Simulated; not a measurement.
**Monolayer of CdI2, 3 atoms, biaxial strain +2.0 %**

Aim: the perfect cell at several levels of theory (PBEsol, HSE06 and r²SCAN), as the reference that defects and stacks are counted from.

All numbers are computed with an electronic-structure code (PAW, plane waves).

## Step 1: Starting point

3 atoms (1 Cd, 2 I); a = 4.301 Å, b = 4.301 Å, c = 18.000 Å, α = 90.00°, β = 90.00°, γ = 120.00°.

Steps to follow: (2) PBEsol relaxation at a 9×9×1 mesh, on 7 threads of Arm Neoverse-V2; (3) HSE06 single point at a 6×6×1 mesh, on 7 threads of Arm Neoverse-V2; (4) r²SCAN single point at a 6×6×1 mesh, on 7 threads of Arm Neoverse-V2.

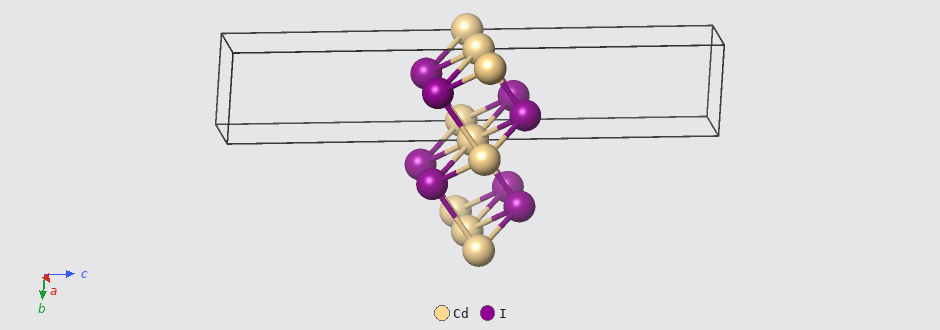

Start, viewed from the side, with c running across the picture; cadmium orange, iodine purple. 2×2×1 cells are drawn. Atoms on faces are repeated.

Coordinates:

```
CELL_PARAMETERS angstrom
4.30132 0.00000 0.00000
-2.15066 3.72505 0.00000
0.00000 0.00000 18.00000
ATOMIC_POSITIONS crystal
Cd 0.00000 0.00000 0.50000
I 0.33333 0.66667 0.59472
I 0.66667 0.33333 0.40528
```

## Step 2: Relaxation of the positions (PBEsol)

in.yaml reads:

```yaml
crystal:
  lattice:
    - [4.301321, 0.000000, 0.000000]
    - [-2.150660, 3.725052, 0.000000]
    - [0.000000, 0.000000, 18.000000]
  atoms:
    - { symbol: Cd, position: [0.000000, 0.000000, 0.500000] }
    - { symbol: I, position: [0.333333, 0.666667, 0.594716] }
    - { symbol: I, position: [0.666667, 0.333333, 0.405284] }
kpoints:
  mp_grid: { grid: [9, 9, 1] }
hamiltonian:
  xc: pbesol
scf:
  occupations: { method: fermi_dirac, width: 0.01 }
relax:
  f_tol: 0.03
  max_steps: 80
  escape_saddle: false
  adjacent_minimum: "off"
output:
  forces: true
  eigenvalues: true
  populations: true
```

Command:

```
$ dft run in.yaml --threads 7 --pin off --max-ram 13300MiB --runs-dir r --events-out ev --progress --plain
```

Log:

```text
Pseudopotentials: kind: paw
Functional definition: PBEsol
  exchange = pbesol_x
  correlation = pbesol_c
Crystal: 3 atoms, lattice volume = 288.408 Å³
Basis set: ecut = 420 eV, 5611 PW (Γ), exchange–correlation on 60×60×250 points (8 copies of the dense FFT grid, shifted against one another)
Bands: 33, of which v1, the nominal top of the filled ones, is band 27 counted from 1 (26 counted from 0)
Symmetry: 12 space group operations
Space group: P-3m1 (ITA 164), of the structure as read, at distance tolerance 6.6e-5 Å
k-points: 12 of 81
Non-local potential: Cd, projectors of the file, l = 0: 3, l = 1: 2, l = 2: 2, l = 3: 1
Non-local potential: I, projectors of the file, l = 0: 2, l = 1: 2, l = 2: 2, l = 3: 2
PAW form: soft (Blöchl's): semilocal exchange-correlation on the pseudo side does not see the compensation charge
PAW frozen core: Cd, regenerated for the run's functional, and the local potential with it (the file was generated under x = pbe(κ = 0.804, μ = 0.2195149727645171), c = pbe(β = 0.06672455060314922))
PAW frozen core: I, regenerated for the run's functional, and the local potential with it (the file was generated under x = pbe(κ = 0.804, μ = 0.2195149727645171), c = pbe(β = 0.06672455060314922))
PAW one-centre angular grid: Cd, 590 points (default); XC on 64 Gauss nodes
PAW one-centre angular grid: I, 590 points (default); XC on 64 Gauss nodes
Initial density: superposition of atomic densities (neutral atoms: chi_scale 0, normalization atom), corrected by the library's trained network
Initial wavefunctions: pseudopotential atomic-orbital guess
Functional: x = pbesol(κ = 0.804, μ = 0.12345679012345678), c = pbesol(β = 0.046)
SCF iter   1: F=—  HF=-23050.280251 eV  |F-HF|=—  |Δ(HF+E_count)|=         —  Δρ=2.00e-3  dr2=1.38e-2  ethr=1.77e-3  ⟨swp⟩=12.3  Hψ=2209  notcnv=0
preconditioner: auto → Resta (q_TF=auto, 2.064 Å⁻¹)  ε∞=2.0  [insulator: Δε(μ)=2.476 eV  Ē_g=11.199 eV  σ=0.010 eV  W_gap=1.00  n_scr=52 (ndim 8)  ℏωp=11.1 eV  f_vac=0.629  D(μ)=0.00/eV (n_scr^D=0)  ε∞_Penn≈2.0  vacuum switching on, ρ_ref=9.1e-3 e/Å³]
SCF iter   2: F=—  HF=-23050.276371 eV  |F-HF|=—  |Δ(HF+E_count)|=   3.88e-3  Δρ=7.71e-4  dr2=2.20e-3  ethr=2.55e-5  ⟨swp⟩=4.2  Hψ=876  notcnv=0  defer=17
SCF iter   3: F=—  HF=-23050.276525 eV  |F-HF|=—  |Δ(HF+E_count)|=   1.53e-4  Δρ=2.77e-4  dr2=3.29e-4  ethr=4.08e-6  ⟨swp⟩=4.2  Hψ=602  notcnv=0  defer=17
SCF iter   4: F=—  HF=-23050.276521 eV  |F-HF|=—  |Δ(HF+E_count)|=   4.41e-6  Δρ=1.27e-4  dr2=3.88e-5  ethr=6.10e-7  ⟨swp⟩=2.5  Hψ=589  notcnv=0  defer=17
iter 5 did not close the SCF: its close was put off for the readings that it lacked (scf_convergence_deferred on its scf_iter line)
SCF iter   5: F=-23050.276548 eV  HF=-23050.276543 eV  |F-HF|=4.82e-6  |Δ(HF+E_count)|=   2.23e-5  Δρ=4.81e-5  dr2=6.51e-6  ethr=7.19e-8  ⟨swp⟩=3.2  Hψ=687  notcnv=0  defer=17
SCF iter   6: F=-23050.276549 eV  HF=-23050.276548 eV  |F-HF|=3.42e-7  |Δ(HF+E_count)|=   5.38e-6  Δρ=8.95e-6  dr2=4.09e-7  ethr=1.21e-8  ⟨swp⟩=9.9  Hψ=1787  notcnv=0
SCF 1 converged in 6 iterations: F = -23050.276549 eV  dr2 = 4.09e-7
relax step   1: F+E_penalty+E_count = -23050.27654855 eV  Δ(F+E_penalty+E_count) = +0.000e0 eV  max|allowed force component| = 1.826e-1 eV/Å  Δτ_max = 0.0000 Å  (6 SCF iters, dr2 threshold 2.25e-5 eV, accepted)
Initial density: handed on by an earlier stage of this run
Initial wavefunctions: those handed on with the density
iter 1 solved again at ethr=3.76e-6 eV; its pass at ethr=3.10e-3 eV (dr2=2.03e-3 eV) is discarded
SCF iter   1: F=—  HF=-23050.281550 eV  |F-HF|=—  |Δ(HF+E_count)|=         —  Δρ=1.10e-3  dr2=2.80e-3  ethr=3.76e-6  ⟨swp⟩=2.9  Hψ=1649  notcnv=0  defer=17
preconditioner: auto → Resta (q_TF=auto, 2.064 Å⁻¹)  ε∞=2.0  [insulator: Δε(μ)=2.611 eV  Ē_g=11.270 eV  σ=0.010 eV  W_gap=1.00  n_scr=52 (ndim 8)  ℏωp=11.1 eV  f_vac=0.635  D(μ)=0.00/eV (n_scr^D=0)  ε∞_Penn≈2.0  vacuum switching on, ρ_ref=9.2e-3 e/Å³]
SCF iter   2: F=—  HF=-23050.280909 eV  |F-HF|=—  |Δ(HF+E_count)|=   6.41e-4  Δρ=5.43e-4  dr2=4.88e-4  ethr=3.76e-6  ⟨swp⟩=2.8  Hψ=524  notcnv=0  defer=17
SCF iter   3: F=—  HF=-23050.280809 eV  |F-HF|=—  |Δ(HF+E_count)|=   1.00e-4  Δρ=1.51e-4  dr2=7.39e-5  ethr=9.04e-7  ⟨swp⟩=2.0  Hψ=561  notcnv=0  defer=17
SCF iter   4: F=—  HF=-23050.280799 eV  |F-HF|=—  |Δ(HF+E_count)|=   1.01e-5  Δρ=3.02e-5  dr2=2.80e-6  ethr=1.37e-7  ⟨swp⟩=3.0  Hψ=655  notcnv=0  defer=17
SCF iter   5: F=-23050.280800 eV  HF=-23050.280800 eV  |F-HF|=5.78e-8  |Δ(HF+E_count)|=   1.36e-6  Δρ=1.30e-5  dr2=4.00e-7  ethr=3.86e-9  ⟨swp⟩=13.2  Hψ=1766  notcnv=0
SCF 2 converged in 5 iterations: F = -23050.280800 eV  dr2 = 4.00e-7
relax step   2: F+E_penalty+E_count = -23050.28079983 eV  Δ(F+E_penalty+E_count) = -4.251e-3 eV  max|allowed force component| = 1.204e-1 eV/Å  Δτ_max = 0.0627 Å  (5 SCF iters, dr2 threshold 2.08e-6 eV, accepted)
SCF iter   1: F=—  HF=-23050.283959 eV  |F-HF|=—  |Δ(HF+E_count)|=         —  Δρ=4.47e-4  dr2=4.28e-4  ethr=8.53e-6  ⟨swp⟩=5.7  Hψ=1058  notcnv=0  defer=18
preconditioner: auto → Resta (q_TF=auto, 2.064 Å⁻¹)  ε∞=2.0  [insulator: Δε(μ)=2.581 eV  Ē_g=11.225 eV  σ=0.010 eV  W_gap=1.00  n_scr=52 (ndim 8)  ℏωp=11.1 eV  f_vac=0.632  D(μ)=0.00/eV (n_scr^D=0)  ε∞_Penn≈2.0  vacuum switching on, ρ_ref=9.1e-3 e/Å³]
SCF iter   2: F=—  HF=-23050.283690 eV  |F-HF|=—  |Δ(HF+E_count)|=   2.69e-4  Δρ=2.24e-4  dr2=8.00e-5  ethr=7.93e-7  ⟨swp⟩=1.9  Hψ=525  notcnv=0  defer=18
SCF iter   3: F=—  HF=-23050.283675 eV  |F-HF|=—  |Δ(HF+E_count)|=   1.51e-5  Δρ=5.48e-5  dr2=1.12e-5  ethr=1.48e-7  ⟨swp⟩=2.0  Hψ=534  notcnv=0  defer=18
SCF iter   4: F=-23050.283674 eV  HF=-23050.283674 eV  |F-HF|=1.51e-7  |Δ(HF+E_count)|=   1.54e-6  Δρ=1.28e-5  dr2=5.06e-7  ethr=1.68e-9  ⟨swp⟩=11.9  Hψ=2101  notcnv=0
SCF 3 converged in 4 iterations: F = -23050.283674 eV  dr2 = 5.06e-7
relax step   3: F+E_penalty+E_count = -23050.28367385 eV  Δ(F+E_penalty+E_count) = -2.874e-3 eV  max|allowed force component| = 6.596e-3 eV/Å  Δτ_max = 0.0254 Å  (4 SCF iters, dr2 threshold 9.06e-7 eV, accepted)
iter 1 solved again at ethr=9.37e-10 eV; its pass at ethr=3.10e-3 eV (dr2=5.06e-7 eV) is discarded
SCF iter   1: F=—  HF=-23050.283682 eV  |F-HF|=—  |Δ(HF+E_count)|=         —  Δρ=1.28e-5  dr2=5.06e-7  ethr=9.37e-10  ⟨swp⟩=1.0  Hψ=1080  notcnv=0
preconditioner: auto → Resta (q_TF=auto, 2.064 Å⁻¹)  ε∞=2.0  [insulator: Δε(μ)=2.576 eV  Ē_g=11.225 eV  σ=0.010 eV  W_gap=1.00  n_scr=52 (ndim 8)  ℏωp=11.1 eV  f_vac=0.633  D(μ)=0.00/eV (n_scr^D=0)  ε∞_Penn≈2.0  vacuum switching on, ρ_ref=9.1e-3 e/Å³]
SCF iter   2: F=—  HF=-23050.283674 eV  |F-HF|=—  |Δ(HF+E_count)|=   7.85e-6  Δρ=6.87e-6  dr2=1.39e-7  ethr=9.37e-10  ⟨swp⟩=2.2  Hψ=488  notcnv=0
SCF iter   3: F=-23050.283674 eV  HF=-23050.283674 eV  |F-HF|=6.94e-9  |Δ(HF+E_count)|=   1.21e-7  Δρ=2.79e-6  dr2=3.80e-8  ethr=1.85e-10  ⟨swp⟩=7.6  Hψ=1448  notcnv=0
SCF 4 converged in 3 iterations: F = -23050.283674 eV  dr2 = 3.80e-8
relax step   4: F+E_penalty+E_count = -23050.28367394 eV  Δ(F+E_penalty+E_count) = -9.236e-8 eV  max|allowed force component| = 6.527e-3 eV/Å  Δτ_max = 0.0000 Å  (3 SCF iters, accepted)
SCF converged after 3 iterations
Free energy (F): -23050.283674 eV
Harris-Foulkes:  -23050.283674 eV  (|F-HF|=6.94e-9)
Internal energy: -23050.283674 eV  (E = F + TS)
E sigma→0 (E₀):  -23050.283674 eV
Fermi energy:    -0.526911 eV
--- Per-component energies (eV) ---
  E_band       = -1682.376600
  E_kinetic    = 882.200200
  E_local      = -33546.976126  (includes V_loc(G=0)·N_el)
  E_nonlocal   = -140.165758
  E_hartree    = 16486.721123
  E_xc         = -428.273012
  E_vxc        = -475.817170  (∫ρ·V_xc dr)
  E_paw        = -13487.854649  (= ΣΔE_a)
  E_vpaw       = -1375.034787  (= ΣTr[D̂ρ^β])
  E_aug_tail   = 0.000042  (compensation charges beyond the density's cutoff)
  E_ewald      = 7182.898263
  E_core_change = 1.166244  (= ΣΔE_core)
  E_smearing   = -0.000000  (= −TS)
  E_closure    = -0.000000  (closes the sum)
  Σ components = -23050.283674   (vs F -23050.283674, Δ=0.00e0)
--- Forces (eV/Å), atoms counted from 1 ---
  atom   1  Cd     0.00000000     0.00000000     0.00000000
  atom   2  I     -0.00000000     0.00000000    -0.00652743
  atom   3  I      0.00000000    -0.00000000     0.00652743
  max |Σ_I F_I| component: 2.31e-18 eV/Å
--- Band table (eV; the first three rows and the last of 12) ---
  k-point 0: bands = ["-103.0223", "-64.1239", "-64.1237", "-64.1237", "-45.4382", "-45.4382", "-45.4382", "-45.4382", "-45.4132", "-45.4132", "-45.4128", "-45.4128", "-45.4036", "-45.4034", "-13.7206", "-13.1711", "-9.2437", "-9.2437", "-9.1112", "-9.0359", "-9.0359", "-4.9744", "-2.4851", "-2.1275", "-2.1275", "-1.8383", "-1.8383", "1.0325", "2.5607", "4.2500", "4.3473", "4.3559", "4.3559"]
  k-point 1: bands = ["-103.0223", "-64.1239", "-64.1238", "-64.1237", "-45.4382", "-45.4382", "-45.4382", "-45.4381", "-45.4132", "-45.4132", "-45.4128", "-45.4128", "-45.4035", "-45.4034", "-13.6649", "-13.1607", "-9.2344", "-9.2147", "-9.0999", "-9.0393", "-9.0344", "-4.9765", "-2.6457", "-2.4202", "-2.3104", "-2.1553", "-1.8155", "1.3596", "3.0119", "3.8735", "4.4128", "4.5667", "4.5967"]
  k-point 2: bands = ["-103.0223", "-64.1239", "-64.1238", "-64.1238", "-45.4382", "-45.4382", "-45.4380", "-45.4380", "-45.4132", "-45.4132", "-45.4129", "-45.4128", "-45.4034", "-45.4034", "-13.5158", "-13.1355", "-9.2161", "-9.1448", "-9.0674", "-9.0414", "-9.0248", "-5.0474", "-3.4910", "-2.7785", "-2.6579", "-2.3124", "-1.8459", "1.5101", "3.2993", "4.3253", "4.6037", "4.9844", "5.1297"]
  k-point 11: bands = ["-103.0223", "-64.1239", "-64.1239", "-64.1239", "-45.4380", "-45.4379", "-45.4379", "-45.4379", "-45.4134", "-45.4131", "-45.4131", "-45.4128", "-45.4032", "-45.4032", "-13.0931", "-13.0931", "-9.0729", "-9.0729", "-9.0084", "-8.9940", "-8.9940", "-5.5005", "-4.1043", "-4.1043", "-3.7356", "-2.2883", "-2.2883", "1.4337", "4.5139", "4.5139", "5.8577", "5.9925", "6.4661"]
--- Relaxed structure (4 steps of the walk, 4 accepted, 0 SCFs on fresh bases) ---
  F+E_penalty+E_count = -23050.28367394 eV   max|allowed force component| = 6.527e-3 eV/Å
  atoms:
    - { symbol: Cd, position: [5.398337792736596e-35, 6.319144257131314e-35, 0.5] }
    - { symbol: I, position: [0.33333333333333337, 0.6666666666666667, 0.5926438140821465] }
    - { symbol: I, position: [0.6666666666666666, 0.33333333333333337, 0.40735618591785355] }
--- Löwdin populations: 3 sites ---
  site symbol       q [e]
     0     Cd     18.8255
     1      I     17.4643
     2      I     17.4643
  spilling = 0.004553 (of n_electrons = 54.000000)
```

Run time: 4.5 s. Hardware: 7 threads of Arm Neoverse-V2, shared host; peak memory 0.9 GiB.

Recorded steps of the relaxation:

```
accepted step  energy change (eV)  largest force component (eV/Å)  SCF cycles
            1               0.000                           0.183           6
            2              -0.004                           0.120           5
            3              -0.007                           0.007           4
            4              -0.007                           0.006           3
```

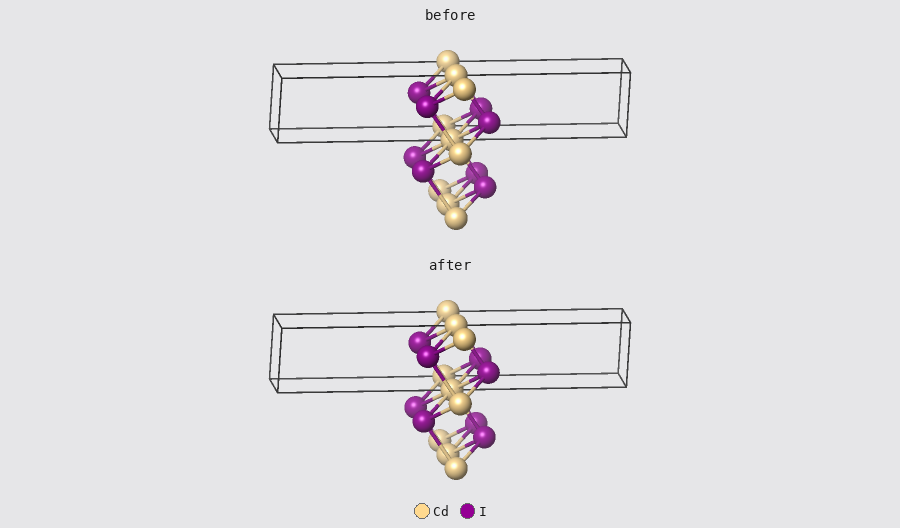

The cell before and after the relaxation. 2×2×1 cells are drawn.

Spacing of the frontier levels at a 9×9×1 mesh: 2.58 eV (-1.816 to 0.761 eV).

The top filled level lies 6.43 eV and the lowest empty level 3.85 eV below the vacuum level.

## Step 3: HSE06 single point

in.yaml reads:

```yaml
crystal:
  lattice:
    - [4.301320, 0.000000, 0.000000]
    - [-2.150660, 3.725053, 0.000000]
    - [0.000000, 0.000000, 18.000000]
  atoms:
    - { symbol: Cd, position: [0.000000, 0.000000, 0.500000] }
    - { symbol: I, position: [0.333333, 0.666667, 0.592644] }
    - { symbol: I, position: [0.666667, 0.333333, 0.407356] }
kpoints:
  mp_grid: { grid: [6, 6, 1] }
hamiltonian:
  xc: hse06
scf:
  occupations: { method: fermi_dirac, width: 0.01 }
output:
  forces: true
  eigenvalues: true
  populations: true
  eigenstates: { kpoints: [[0, 0, 0]], e_range: [-4.0, 4.0], localisation: true }
```

Command:

```
$ dft run in.yaml --threads 7 --pin off --max-ram 13300MiB --runs-dir r --events-out ev --progress --plain
```

From the report of the run (the log itself wasn't saved):

```
                   item            value
            plane waves             5611
               k points                7
                  bands               33
              electrons               54
         SCF iterations               16
   outer exchange loops                2
       free energy (eV)      -23295.2814
E at zero smearing (eV)      -23295.2814
      Fermi energy (eV)           -0.640
   largest force (eV/Å)  0.162 on atom 2
```

Run time: 25 s. Hardware: 7 threads of Arm Neoverse-V2, shared host; peak memory 4 GiB.

Spacing of the frontier levels at a 6×6×1 mesh: 3.57 eV (-2.427 to 1.141 eV).

The largest force by HSE06 is 0.16 eV/Å, on I2: the geometry is not this level's minimum.

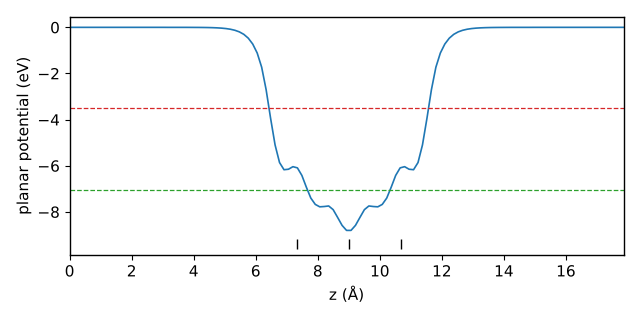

Planar mean of the electrostatic potential energy along c, from the vacuum level; ticks mark the atoms, dashed lines the top filled and lowest empty levels.

The top filled level lies 7.07 eV and the lowest empty level 3.50 eV below the vacuum level.

## Step 4: r²SCAN single point

Changes to in.yaml since step 3:

```diff
@@ -12,3 +12,3 @@
 hamiltonian:
-  xc: hse06
+  xc: r2scan
 scf:
```

Command:

```
$ dft run in.yaml --threads 7 --pin off --max-ram 13300MiB --runs-dir r --events-out ev --progress --plain
```

The log of this run was not kept. Its report gave:

```
                   item            value
            plane waves             7319
               k points                7
                  bands               33
              electrons               54
         SCF iterations                7
       free energy (eV)      -23326.3583
E at zero smearing (eV)      -23326.3583
      Fermi energy (eV)           -0.567
   largest force (eV/Å)  0.215 on atom 2
```

It took 2.2 s on 7 threads of Arm Neoverse-V2, shared host; peak memory 1.3 GiB.

At a 6×6×1 mesh the filled levels end at -2.094 eV and the empty ones begin at 0.954 eV, a spacing of 3.05 eV.

The largest force by r²SCAN is 0.22 eV/Å, on I2: the geometry is not this level's minimum.

The top filled level lies 6.74 eV and the lowest empty level 3.69 eV below the vacuum level.

## Step 5: Summary of results

| level | time | k points | top filled to lowest empty (eV) | top filled below vacuum (eV) | energy (eV/atom) |
| --- | --- | --- | --- | --- | --- |
| PBEsol, relaxation | 4.5 s (7 CPU threads) | 9×9×1 | 2.58 | 6.43 | -7683.4279 |
| HSE06 | 25 s (7 CPU threads) | 6×6×1 | 3.57 | 7.07 | -7765.0938 |
| r²SCAN | 2.2 s (7 CPU threads) | 6×6×1 | 3.05 | 6.74 | -7775.4528 |

| quantity | value |
| --- | --- |
| relaxation | 4 recorded steps, 0.01 eV gained |
| largest shift | 0.04 Å (I2 and others alike) |

**What this shows.** Relaxation gains 0.01 eV, with shifts up to 0.04 Å (I2 and others alike). At the same k points, r²SCAN gives a spacing 0.52 eV smaller than the 3.57 eV of HSE06. Rows on different k points differ by sampling as well as by level. The HSE06 single point took about 11 times as long as the r²SCAN one on the same kind of device. Spin–orbit coupling is left out, which matters for the band edges of the heavier elements here.
